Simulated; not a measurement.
# H$_{2}$OSi···SiH$_{4}$: what the fields show

```yaml
atoms:
  - { symbol: Si, position_ang: [-1.1208, 0.1681, -0.2478] }
  - { symbol: Si, position_ang: [1.7738, 0.0128, 2.4503] }
  - { symbol: H, position_ang: [1.0075, -0.8691, 3.3676] }
  - { symbol: H, position_ang: [3.2315, -0.1845, 2.6651] }
  - { symbol: H, position_ang: [1.4146, 1.4321, 2.6957] }
  - { symbol: H, position_ang: [1.4422, -0.3391, 1.0413] }
  - { symbol: H, position_ang: [-0.0714, 0.7431, -1.2042] }
  - { symbol: O, position_ang: [-1.4175, -1.2034, -1.1706] }
  - { symbol: H, position_ang: [-2.0871, -1.7760, -0.7637] }
```

Computed with an electronic-structure code, RKS B3LYP/6-31G*.

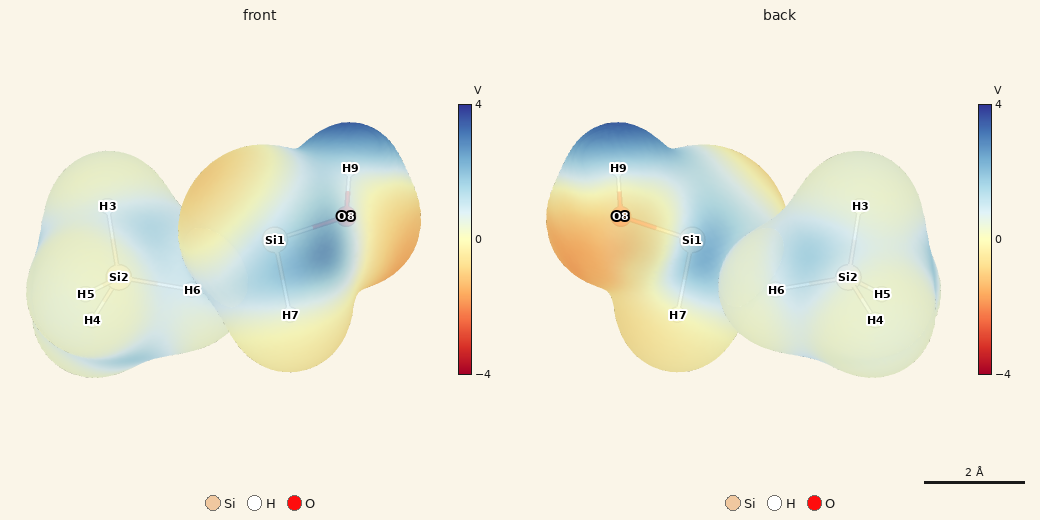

Figure 1. The molecular electrostatic potential painted on the density surface at 0.004 e/bohr³, seen from the front and from behind; red is negative and blue positive.

Where is the surface potential most negative and most positive?

Answer. The most negative region (about −1.6 V, or −37 kcal/mol for a unit charge) lies over O8, the most positive (about +3.3 V, or +76 kcal/mol for a unit charge) over H9. O8 is a likely acceptor of a hydrogen bond.

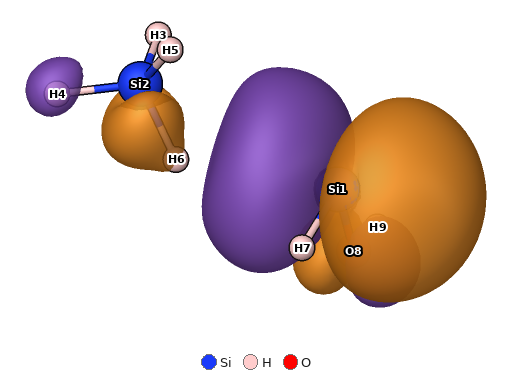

Figure 2. The LUMO at ±0.06 Å⁻³ᐟ² (orange and purple are the two phases), seen at an oblique angle.

Where does this orbital lie, and at what energy?

Answer. By Hirshfeld shares it lies mainly on Si1 (about 75 %) and O8 (about 10 %). Its energy is −2.01 eV.

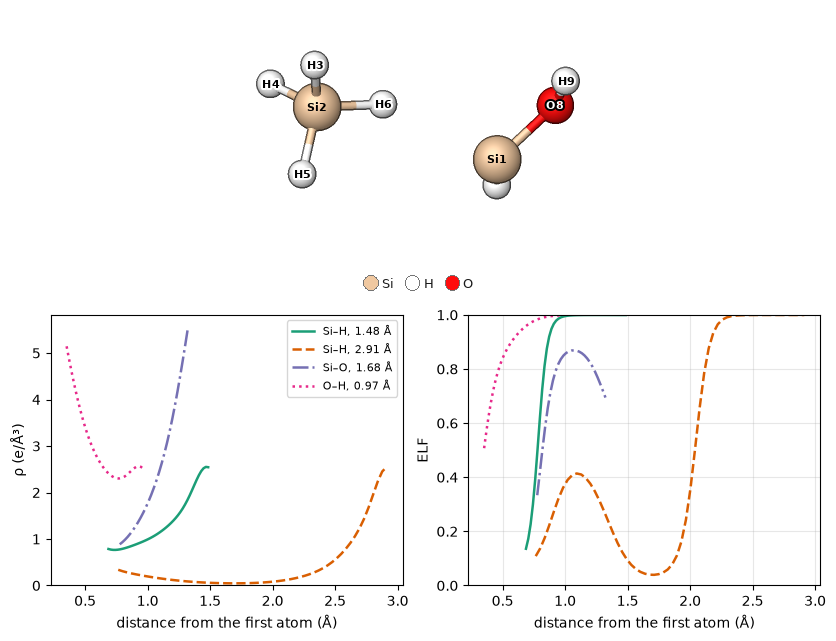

Figure 3. Electron density and ELF along straight lines between neighbouring atoms. The curves leave out the atomic cores. The structure is drawn too.

What can be read from the curves?

Answer. Si–H (1.48 Å): the density is about 0.77 e/Å³ at the midpoint; the ELF climbs to about 1 towards the hydrogen, as it does in any bond to H.
Si1···H6 (2.91 Å): the density falls to about 0.05 e/Å³ on the way; the ELF dips to about 0.05 between them.
Si–O (1.68 Å): ρ at the midpoint is about 1 e/Å³; the ELF peaks at about 0.85 between the atoms: a shared but strongly polarised pair.
O–H (0.97 Å): the density is about 3.5 e/Å³ at the midpoint; the ELF climbs to about 1 towards the hydrogen (a covalent bond by its length).

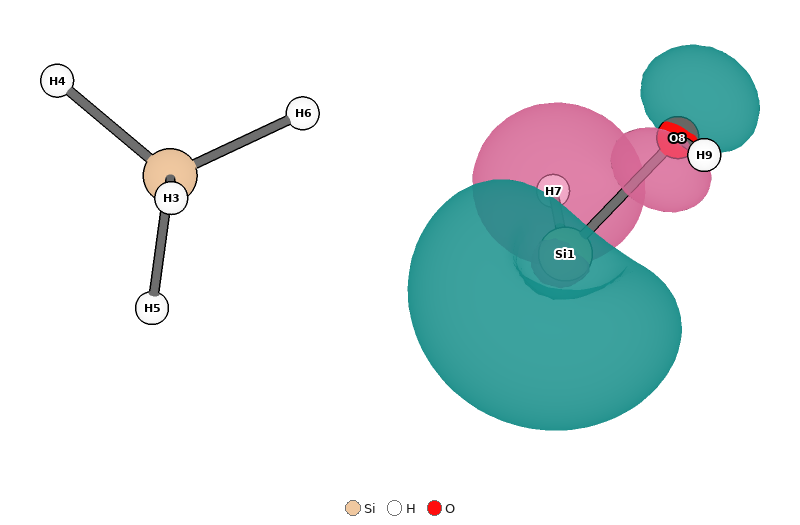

Figure 4. One frontier orbital at ±0.15 Å⁻³ᐟ² (teal and pink are the two phases), seen from one side.

Which orbital is it: HOMO or LUMO?

Answer. The HOMO, at −6.17 eV. Its weight (Hirshfeld) is mainly on Si1 (about 70 %), H7 (about 15 %) and O8 (about 10 %).

The B3LYP/6-31G* relaxation behind this (9 atoms in its input) took 35 s of wall time on one thread of Arm Neoverse V1, with a peak memory of 0.12 GiB. Launch command: `dft run input.yaml --threads 1 --pin off --max-ram 2048MiB --backend cpu --events-out ev --progress --plain --runs-dir out`. The host was shared with other jobs. The program was a development build.
